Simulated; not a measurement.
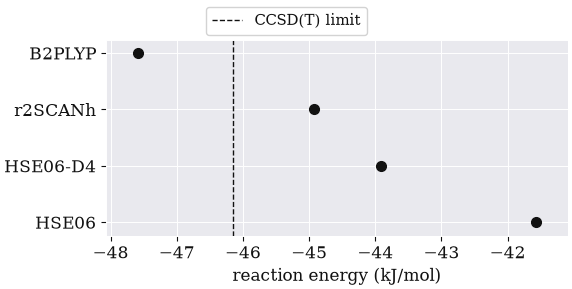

Electronic reaction energy of GeN₂H₄ ([NH2][Ge][NH2]) [singlet] + SiH₄O (O[SiH3]) → GeSiNH₅O ([NH2][Ge][O][SiH3]) [singlet] + NH₃ (N) (SMILES in brackets) at several levels (functionals in def2-TZVPP unless a basis is named), isolated molecules at PBE0-D4 triple-zeta geometries, minima by their frequencies, no zero-point or thermal terms. The line is frozen-core CCSD(T) at the basis limit (MP2 extrapolated from triple and quadruple zeta, plus CCSD(T) less MP2 in a smaller set). B2PLYP holds a correlation term that converges slowly with the basis, so part of the distance to the limit is basis error. No dispersion term is added to B2PLYP, r2SCANh and HSE06.

Q: Which level comes closest to the line (CCSD(T) limit), and which misses most?

A: Closest r2SCANh (−44.9 kJ/mol), against −46.2 kJ/mol; farthest HSE06 (−41.6 kJ/mol).

Q: What do zero-point energy and temperature add?

A: Zero-point change 0.8 kJ/mol; at 298.15 K and 1 bar the CCSD(T) limit plus thermal terms gives an enthalpy of reaction of −43.2 and a free energy of −42.4 kJ/mol (harmonic PBE0-D4 modes, ideal gas).

Note: no scalar relativity up to krypton; outer-core shells are correlated without core-valence functions, which makes the correlated values less sure; one conformer of each flexible molecule.
